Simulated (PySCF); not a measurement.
CH6BrClOSi2

Input file:

```
{"job": {"kind": "uv", "xc": "CAM-B3LYP", "basis": "def2-SVPD", "nstates": 8, "ntriplets": 3}, "charge": 0, "multiplicity": 1}
Si     2.063833     0.693194    -0.332523
O      0.765869    -0.303070    -0.224211
Si    -0.522037    -1.039422     0.367355
Br     0.089463    -2.045955     2.232018
C     -1.868054     0.204282     0.864100
Cl    -2.385286     1.119808    -0.581849
H      2.952536     0.307295     0.758745
H      2.580440     0.394901    -1.661845
H      1.543975     2.048795    -0.180442
H     -0.942747    -2.032893    -0.596511
H     -2.754895    -0.283141     1.264224
H     -1.521900     0.935519     1.594350
```

Launched as:

```sh
OMP_NUM_THREADS=1 python probes_run.py task.json out
```

Geometry: GFN2-xTB.

These are results of CAM-B3LYP/def2-SVPD, SCF density, gas phase (PySCF 2.14.0), not measurements.

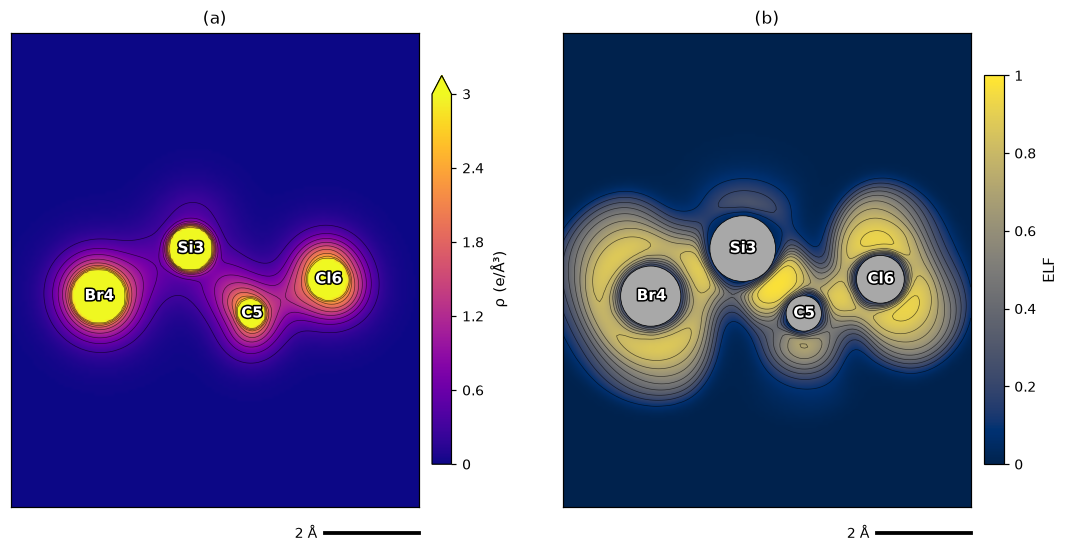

Figure 1. (a) electron density; (b) electron localisation function on the plane of atoms Br4, Si3 and C5. Grey discs cover the atomic cores in the ELF map.

What do the fields say about this system?

The plane passes through Si, Br, C and Cl nuclei. C–Cl (1.79 Å): the density is about 1.3 e/Å³ at the midpoint; the ELF peaks at about 0.90 between the atoms, as expected for a shared electron pair. C–Si (1.90 Å): ρ at the midpoint is about 0.97 e/Å³; the ELF peaks at about 1 between the atoms: a covalent bond. Si–Br (2.21 Å): ρ is about 0.8 e/Å³ halfway; the ELF peaks at about 0.90 between the atoms: a shared but strongly polarised pair. The ELF also peaks beside Br4 and Cl6, away from the bonds: lone-pair regions.

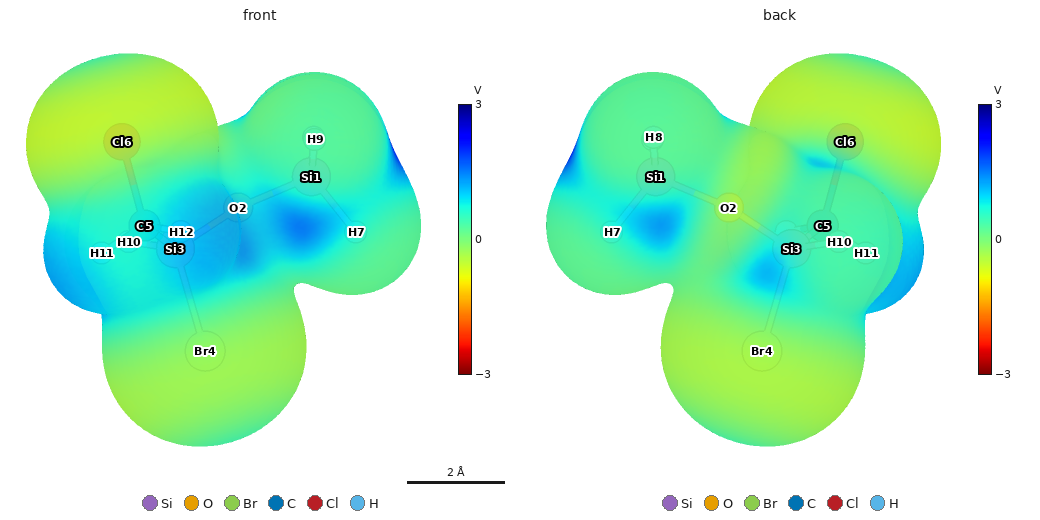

Figure 2. The molecular electrostatic potential painted on the density surface at 0.002 e/bohr³, seen from the front and from behind; the colour scale runs from red (negative) to blue (positive).

Where is the surface potential most negative and most positive?

The most negative region (about −0.5 V, or −12 kcal/mol for a unit charge) lies over Cl6, the most positive (about +2.0 V, or +46 kcal/mol for a unit charge) over Si1. Br4 shows a σ-hole: about +0.4 V, or +9 kcal/mol for a unit charge at the tip opposite its bond, against about −0.3 V on its flanks. Cl6 shows a σ-hole: about +0.4 V, or +9 kcal/mol for a unit charge at the tip opposite its bond, against about −0.4 V, or −9 kcal/mol for a unit charge on its flanks.

The TDDFT CAM-B3LYP/def2-SVPD run behind this (12 atoms in its input) took 74 s of wall time on one thread of Intel Xeon Platinum 8375C, with a peak memory of 0.95 GiB. The host was shared with other jobs, which can slow a run.
